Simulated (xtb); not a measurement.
Run report: AlH2ClO, geometry relaxation (part 1 of 4)

AlH2ClO, SMILES [OH][AlH][Cl], computed with GFN2-xTB (xtb 6.7.1 later snapshot).

The geometry comes from this level: PBE0-D4/def2-TZVP.

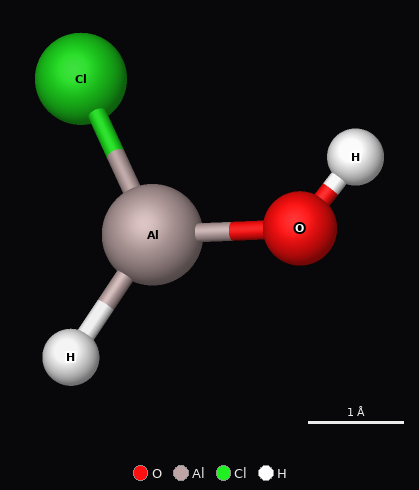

*The starting structure (ball-and-stick view, seen at a tilt). Sticks mark near contacts.*

Key numbers

| quantity | value |
| --- | --- |
| outcome | converged |
| electrons treated | 18 |
| total energy | −10.849727 hartree |
| dispersion energy | −0.001982 hartree |
| basis functions | 26 |
| HOMO | −11.44 eV |
| LUMO | −6.32 eV |
| dipole moment | 2.02 D |
| hardware | 1 thread of Arm Neoverse V2, 24 GiB of memory available, shared host |
| peak memory | 0.072 GiB |

Input (geom.xyz)
```
5

O     -1.11010000     0.37090000    -0.51440000
Al     0.43100000     0.18490000     0.13750000
Cl     1.11490000    -1.72540000     0.66280000
H     -1.71950000    -0.34910000    -0.66950000
H      1.33350000     1.44500000     0.34220000
```

File xtb.inp
```
$chrg 0
$spin 0
$end
```

Run as:
```bash
xtb geom.xyz --gfn2 -o vtight --input xtb.inp > geom.out
```

What the program printed
```
* xtb version 6.7.1
   ID    Z sym.   atoms
    1    8 O      1
    2   13 Al     2
    3   17 Cl     3
    4    1 H      4, 5

           -------------------------------------------------
          |                Calculation Setup                |
           -------------------------------------------------

          program call               : xtb geom.xyz --gfn2 -o vtight --input xtb.inp
          coordinate file            : geom.xyz
          omp threads                :                     1

           -------------------------------------------------
          |                 G F N 2 - x T B                 |
           -------------------------------------------------

      * Hamiltonian:
        H0-scaling (s, p, d)           1.850000    2.230000    2.230000
        zeta-weighting                 0.500000
      * Dispersion:
        s8                             2.700000
        a1                             0.520000
        a2                             5.000000
        s9                             5.000000
      * Repulsion:
        kExp                           1.500000    1.000000
        rExp                           1.000000
      * Coulomb:
        alpha                          2.000000
        third order                    shell-resolved
        anisotropic                    true
        a3                             3.000000
        a5                             4.000000
        cn-shift                       1.200000
        cn-exp                         4.000000
        max-rad                        5.000000

          ...................................................
          :                      SETUP                      :
          :.................................................:
          :  # basis functions                  26          :
          :  # atomic orbitals                  24          :
          :  # shells                           10          :
          :  # electrons                        18          :
          :  max. iterations                   250          :
          :  Hamiltonian                  GFN2-xTB          :
          :  restarted?                      false          :
          :  GBSA solvation                  false          :
          :  PC potential                    false          :
          :  electronic temp.          300.0000000     K    :
          :  accuracy                    1.0000000          :
          :  -> integral cutoff          0.2500000E+02      :
          :  -> integral neglect         0.1000000E-07      :
          :  -> SCF convergence          0.1000000E-05 Eh   :
          :  -> wf. convergence          0.1000000E-03 e    :
          :  Broyden damping             0.4000000          :
          :  net charge                          0          :
          :  unpaired electrons                  0          :
          ...................................................

 iter      E             dE          RMSdq      gap      omega  full diag
   1    -10.8291715 -0.108292E+02  0.219E+01    5.74       0.0  T
   2    -10.8735349 -0.443634E-01  0.132E+01    5.12       1.0  T
   3    -10.8740347 -0.499878E-03  0.252E+00    4.67       1.0  T
   4    -10.8815981 -0.756335E-02  0.102E+00    4.94       1.0  T
   5    -10.8818387 -0.240654E-03  0.590E-01    4.97       1.0  T
   6    -10.8818668 -0.280144E-04  0.131E-01    4.97       1.0  T
   7    -10.8818724 -0.569320E-05  0.667E-02    4.98       1.0  T
   8    -10.8818736 -0.115337E-05  0.308E-02    4.97       1.5  T
   9    -10.8818742 -0.562651E-06  0.194E-02    4.98       2.3  T
  10    -10.8818735  0.631996E-06  0.269E-02    4.97       1.7  T
  11    -10.8818748 -0.128086E-05  0.679E-03    4.98       6.6  T
  12    -10.8818748 -0.108120E-07  0.189E-03    4.98      23.7  T
  13    -10.8818748 -0.524033E-08  0.395E-04    4.98     113.2  T
  14    -10.8818748 -0.890896E-10  0.424E-04    4.98     105.4  T

   *** convergence criteria satisfied after 14 iterations ***

         #    Occupation            Energy/Eh            Energy/eV
      -------------------------------------------------------------
         1        2.0000           -1.0463154             -28.4717
       ...           ...                  ...                  ...
         3        2.0000           -0.5782555             -15.7351
         4        2.0000           -0.5196398             -14.1401
         5        2.0000           -0.4857196             -13.2171
         6        2.0000           -0.4614812             -12.5575
         7        2.0000           -0.4427234             -12.0471
         8        2.0000           -0.4401470             -11.9770
         9        2.0000           -0.4284033             -11.6574 (HOMO)
        10                         -0.2454666              -6.6795 (LUMO)
        11                         -0.1814907              -4.9386
        12                         -0.1199091              -3.2629
        13                         -0.0889336              -2.4200
        14                         -0.0501812              -1.3655
       ...                                ...                  ...
        24                          0.9866214              26.8473
      -------------------------------------------------------------
                  HL-Gap            0.1829368 Eh            4.9780 eV
             Fermi-level           -0.3369349 Eh           -9.1685 eV

 SCC (total)                   0 d,  0 h,  0 min,  0.003 sec
 SCC setup                      ...        0 min,  0.000 sec (  2.123%)
 Dispersion                     ...        0 min,  0.000 sec (  0.762%)
 classical contributions        ...        0 min,  0.000 sec (  0.154%)
 integral evaluation            ...        0 min,  0.000 sec ( 13.742%)
 iterations                     ...        0 min,  0.002 sec ( 63.221%)
 molecular gradient             ...        0 min,  0.000 sec ( 18.063%)
 printout                       ...        0 min,  0.000 sec (  1.623%)

         :::::::::::::::::::::::::::::::::::::::::::::::::::::
         ::                     SUMMARY                     ::
         :::::::::::::::::::::::::::::::::::::::::::::::::::::
         :: total energy             -10.838380374405 Eh    ::
         :: gradient norm              0.029405360472 Eh/a0 ::
         :: HOMO-LUMO gap              4.977963010508 eV    ::
         ::.................................................::
         :: SCC energy               -10.881874341758 Eh    ::
         :: -> isotropic ES            0.058275664334 Eh    ::
         :: -> anisotropic ES          0.002593323294 Eh    ::
         :: -> anisotropic XC         -0.004614142023 Eh    ::
         :: -> dispersion             -0.001982141123 Eh    ::
         :: repulsion energy           0.043493967354 Eh    ::
         :: add. restraining           0.000000000000 Eh    ::
         :: total charge              -0.000000000000 e     ::
         :::::::::::::::::::::::::::::::::::::::::::::::::::::

      -----------------------------------------------------------
     |                   =====================                   |
     |                        A N C O P T                        |
     |                   =====================                   |
     |               Approximate Normal Coordinate               |
     |                Rational Function Optimizer                |
      -----------------------------------------------------------

          ...................................................
          :                      SETUP                      :
          :.................................................:
          :   optimization level         verytight          :
          :   max. optcycles                   200          :
          :   ANC micro-cycles                  20          :
          :   degrees of freedom                 9          :
          :.................................................:
          :   RF solver                   davidson          :
          :   write xtbopt.log                true          :
          :   linear?                        false          :
          :   energy convergence         0.1000000E-06 Eh   :
          :   grad. convergence          0.2000000E-03 Eh/α :
          :   maximum RF displ.          1.0000000          :
          :   Hlow (freq-cutoff)         0.1000000E-01      :
          :   Hmax (freq-cutoff)         5.0000000          :
          :   S6 in model hess.         20.0000000          :
          ...................................................

generating ANC from exact Hessian ...
Using Lindh-Hessian (1995)
 Shifting diagonal of input Hessian by    5.4502191010815408E-003
 Lowest  eigenvalues of input Hessian
    0.000000    0.000000    0.000000    0.000000    0.000000    0.000000
    0.010000    0.015862    0.021935    0.028533    0.146501    0.223182
    0.436606    0.996749    1.600314
 Highest eigenvalues
    0.028533    0.146501    0.223182    0.436606    0.996749    1.600314

........................................................................
.............................. CYCLE    1 ..............................
........................................................................

 iter      E             dE          RMSdq      gap      omega  full diag
   1    -10.8818748 -0.108819E+02  0.348E-04    4.98       0.0  T
   2    -10.8818748 -0.412026E-10  0.155E-04    4.98     288.1  T
   3    -10.8818748 -0.431477E-11  0.112E-04    4.98     400.8  T
     SCC iter.                  ...        0 min,  0.000 sec
     gradient                   ...        0 min,  0.000 sec
 * total energy  :   -10.8383804 Eh     change       -0.1699316E-09 Eh
   gradient norm :     0.0294049 Eh/α   predicted     0.0000000E+00 (-100.00%)
   displ. norm   :     0.1703484 α      lambda       -0.4276153E-02
   maximum displ.:     0.1058525 α      in ANC's #6, #5, #2, ...

........................................................................
.............................. CYCLE    2 ..............................
........................................................................

 iter      E             dE          RMSdq      gap      omega  full diag
   1    -10.8918020 -0.108918E+02  0.831E-01    5.21       0.0  T
   2    -10.8918896 -0.876071E-04  0.456E-01    5.22       1.0  T
   3    -10.8919041 -0.144123E-04  0.267E-01    5.22       1.0  T
   4    -10.8919087 -0.465659E-05  0.837E-02    5.22       1.0  T
   5    -10.8919111 -0.238956E-05  0.361E-02    5.22       1.2  T
   6    -10.8919119 -0.825111E-06  0.247E-02    5.22       1.8  T
   7    -10.8919129 -0.929671E-06  0.982E-03    5.22       4.6  T
   8    -10.8919129 -0.889151E-07  0.431E-03    5.22      10.4  T
   9    -10.8919130 -0.262788E-07  0.111E-03    5.22      40.3  T
  10    -10.8919130 -0.331392E-09  0.234E-04    5.22     191.5  T
  11    -10.8919130 -0.183942E-10  0.929E-05    5.22     481.5  T
     SCC iter.                  ...        0 min,  0.001 sec
     gradient                   ...        0 min,  0.000 sec
 * total energy  :   -10.8410368 Eh     change       -0.2656465E-02 Eh
   gradient norm :     0.0191460 Eh/α   predicted    -0.2200121E-02 ( -17.18%)
   displ. norm   :     0.1741250 α      lambda       -0.1389662E-02
   maximum displ.:     0.1249284 α      in ANC's #4, #2, #6, ...

........................................................................
.............................. CYCLE    3 ..............................
........................................................................

 iter      E             dE          RMSdq      gap      omega  full diag
   1    -10.8953346 -0.108953E+02  0.766E-01    5.29       0.0  T
   2    -10.8953617 -0.270195E-04  0.610E-01    5.29       1.0  T
   3    -10.8953588  0.282801E-05  0.114E-01    5.30       1.0  T
   4    -10.8953660 -0.713579E-05  0.317E-02    5.30       1.4  T
   5    -10.8953661 -0.141976E-06  0.828E-03    5.29       5.4  T
   6    -10.8953661 -0.270865E-07  0.507E-03    5.29       8.8  T
   7    -10.8953662 -0.254345E-07  0.302E-03    5.29      14.8  T
   8    -10.8953662 -0.115284E-07  0.168E-03    5.29      26.6  T
   9    -10.8953662 -0.476081E-08  0.366E-04    5.29     122.2  T
  10    -10.8953662 -0.702087E-10  0.115E-04    5.29     387.7  T
     SCC iter.                  ...        0 min,  0.001 sec
     gradient                   ...        0 min,  0.001 sec
 * total energy  :   -10.8421410 Eh     change       -0.1104128E-02 Eh
   gradient norm :     0.0197896 Eh/α   predicted    -0.7159001E-03 ( -35.16%)
   displ. norm   :     0.3271008 α      lambda       -0.2379767E-02
   maximum displ.:     0.2346915 α      in ANC's #4, #2, #6, ...

........................................................................
.............................. CYCLE    4 ..............................
........................................................................

 iter      E             dE          RMSdq      gap      omega  full diag
   1    -10.8969536 -0.108970E+02  0.117E+00    5.32       0.0  T
   2    -10.8970964 -0.142791E-03  0.103E+00    5.31       1.0  T
   3    -10.8971115 -0.151298E-04  0.530E-01    5.32       1.0  T
   4    -10.8971157 -0.422480E-05  0.568E-02    5.32       1.0  T
   5    -10.8971161 -0.390833E-06  0.220E-02    5.32       2.0  T
   6    -10.8971162 -0.113580E-06  0.702E-03    5.32       6.4  T
   7    -10.8971163 -0.393541E-07  0.429E-03    5.32      10.4  T
   8    -10.8971163 -0.235576E-07  0.240E-03    5.32      18.7  T
   9    -10.8971163 -0.905735E-08  0.901E-04    5.32      49.6  T
  10    -10.8971163 -0.559288E-09  0.177E-04    5.32     252.1  T
     SCC iter.                  ...        0 min,  0.001 sec
     gradient                   ...        0 min,  0.000 sec
 * total energy  :   -10.8435810 Eh     change       -0.1440023E-02 Eh
   gradient norm :     0.0382385 Eh/α   predicted    -0.1317195E-02 (  -8.53%)
   displ. norm   :     0.1401503 α      lambda       -0.1462889E-02
   maximum displ.:     0.0868387 α      in ANC's #1, #4, #6, ...

........................................................................
.............................. CYCLE    5 ..............................
........................................................................
```

The xtb run behind this (5 atoms in its input) needed 0.05 s (wall time) on one thread of Arm Neoverse V2. The machine was shared with other jobs.
